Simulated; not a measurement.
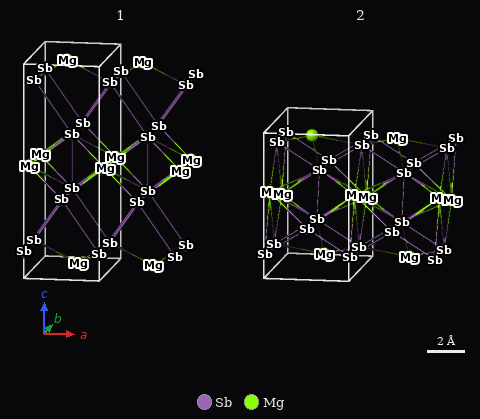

Two geometries of solid MgSb2 (a generated structure, set up in Imma), drawn at one scale. One is the start of a relaxation, the other its converged end. The picture is a ball-and-stick view of the conventional cell (2 times the calculation's cell), repeated 2 × 1 × 1 with one cell outlined, seen slightly off an axis. Lengths and directions refer to the drawn axes.

Method: DFT, PAW plane waves, r2SCAN. Settings: plane-wave cutoff 500 eV; k-point mesh 5 × 5 × 5; occupations fermi dirac; smearing width 0.1 eV; no spin polarisation; cell and atoms relaxed; at most 80 steps.

Question: Which geometry has the lower energy?

Answer: Structure 1 is the relaxed one. The start is a swapped structure. Over 24 accepted moves (26 points after the start) the energy falls by 539 meV per atom. Largest force component: 0.93 eV/Å at the start, 0.00043 eV/Å at the end. The pressure goes from 14.38 to 0.00 GPa. The SCF was repeated twice at an unchanged geometry on a basis and grid sized afresh for the cell, which shifted the energy by 20.1 meV per atom at most. The largest moves relative to the cell, 0.60 Å, are those of Mg atoms. By element the largest moves are Mg 0.60 Å, Sb 0.55 Å. Cell: a 4.741 → 4.222 Å (−10.9 %), b 7.396 → 6.586 Å (−11.0 %), c 8.141 → 11.997 Å (+47.4 %). Volume +16.9 %. Near-neighbour distances that change, for instance: Mg–Sb 3.265 → 4.783 Å, Mg–Sb 3.487 → 4.783 Å, Sb–Sb 4.512 → 3.293 Å, Sb–Sb 2.787 → 3.655 Å. Bond angles that change, for instance: Sb–Sb–Sb 107.3° → 90.0°, Mg–Sb–Mg 131.6° → 121.2°, Sb–Sb–Mg 131.7° → 122.4°. The space group (tolerance 0.01 Å) goes from Imma (No. 74) to Cmmm (No. 65).

Run time: the run behind this (6 atoms in its input) needed 6.2 min of wall time on 2 threads (processor not recorded). The command was `dft run input.yaml --threads 2 --pin off --max-ram 2560MiB --backend cpu --events-out ev --progress --plain --runs-dir out`. The program was a development build.
